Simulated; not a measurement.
# Gate voltage at the highest density: black arsenene monolayer

A layer charged from two gates alike needs a voltage that grows with the carrier density; the slope is e over the total capacitance.

Set-up. Plane waves with PAW datasets (the program's set soft_2), PBE-D3(BJ); isolated slab, charged sheets 5 Å from the outer atoms behind model barriers, atoms held, Fermi-Dirac smearing of 0.02585 eV. The voltage is that of the gates (their mean) against the layer's Fermi level, from the uncharged case, which has a gap of 0.43 eV.

| run | added electrons (10¹³ per cm²) | gate voltage (V) |
| --- | --- | --- |
| run 1 | 1.00 | 0.56 |
| run 2 | 3.00 | 1.23 |
| run 3 | 6.00 | 2.21 |
| run 4 | 10.00 | ? |

**Question.** What value belongs in the row marked “?”, and how far can the other rows tell?

A least-squares line through the 3 rows shown has slope 0.3297 and intercept 0.2343; no row lies more than 0.01 V off it. The capacitance is 1.602/0.3297 = 4.86 µF/cm², against 3.54 µF/cm² for plates 5 Å apart in vacuum on both sides; it is the larger, as where the added charge has its centre outside the outer atoms (not examined here). The intercept is mostly the shift of the Fermi level from inside the gap to the band edge. At 10.00 it gives 0.3297 × 10.00 + 0.2343 = 3.53 V, beyond the rows fitted. Rounding and scatter of the rows alone allow about ±0.018 V there.

The run itself gives 3.47 V: a miss of −0.06 V, or 1.7 % of the value. The capacitance rises a little towards the highest density.

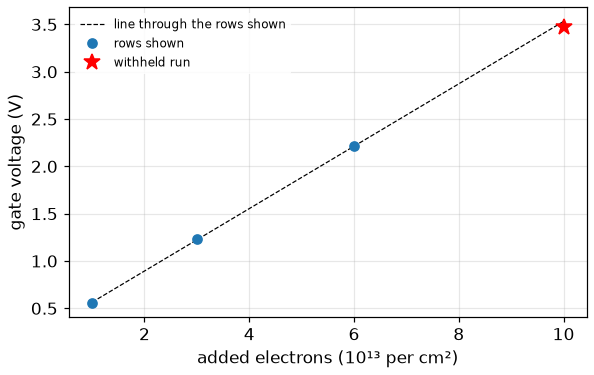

The fit and the withheld run.

**Limits.** The gates are model sheets, not atoms, and low densities sample few k-points.

Measured cost of this study's runs, whether or not they are used above (PBE-D3(BJ), As, 4 atoms, cutoff 420 eV), all on 4 threads of Arm Neoverse V2, shared host:

| run | charge | k-mesh | wall time |
| --- | --- | --- | --- |
| cell relaxation | 0 | 8×8×1 | 52 s |
| SCF, bands and DOS | 0 | 30×38×1 | 3.9 min |
| SCF and bands | -0.016684 | 30×38×1 | 4.1 min |
| SCF and bands | -0.050052 | 30×38×1 | 4 min |
| SCF and bands | -0.100106 | 30×38×1 | 3.9 min |
| SCF and bands | -0.166842 | 30×38×1 | 3.9 min |
| SCF and bands | +0.016684 | 30×38×1 | 3.9 min |
| SCF and bands | +0.050052 | 30×38×1 | 3.7 min |
| SCF, bands and DOS | +0.100106 | 30×38×1 | 3.7 min |
| SCF, bands and DOS | +0.166842 | 30×38×1 | 3.7 min |
